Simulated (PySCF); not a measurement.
```xyz
12
charge 0, multiplicity 1
C    -1.8731    0.5166    1.2065
S    -0.9635   -0.8226    0.3322
O    -1.0389   -1.9725    1.1836
O    -1.3970   -0.9222   -1.0872
C     0.7241   -0.0187    0.3567
C     0.8450    1.2488   -0.2880
N     1.0874    2.1866   -0.8587
H    -2.8885    0.4658    0.9566
H    -1.3740    1.4534    0.8526
H    -1.7946    0.1824    2.2583
H     1.4061   -0.6771   -0.2289
H     0.9136    0.0408    1.3862
```

Geometry: a frame of a GFN2-xTB molecular-dynamics simulation, not a minimum.

Work out the structure from the coordinates.

It has 12 atoms: 3 carbon, 5 hydrogen, 1 nitrogen, 2 oxygen and 1 sulfur (C₃H₅NO₂S). Its SMILES string is `CS(=O)(=O)CC#N`. It has no ring. Among its groups: nitrile, sulfone. Coordination, clear cases only: 2 C tetrahedral; 1 S tetrahedral.

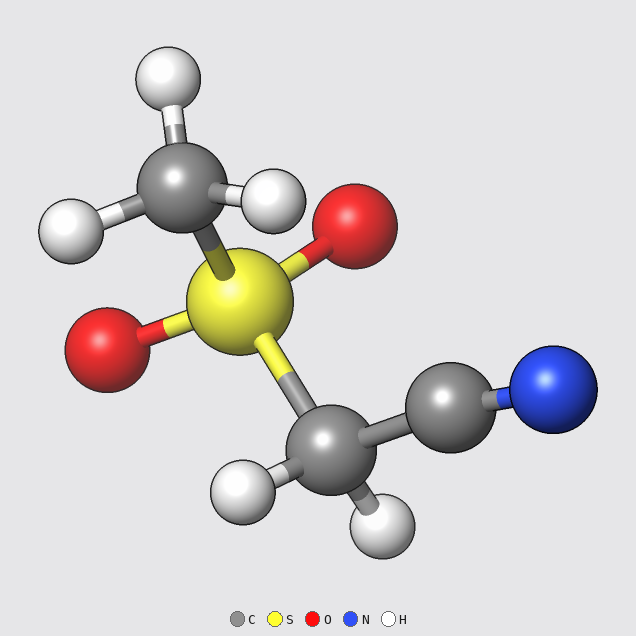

Run time: the PBE0/pcSseg-1 NMR shielding run behind this (12 atoms in its input) took 15 s of wall time on one thread of Arm Neoverse V1, with a peak memory of 0.73 GiB. The host was shared with other jobs.
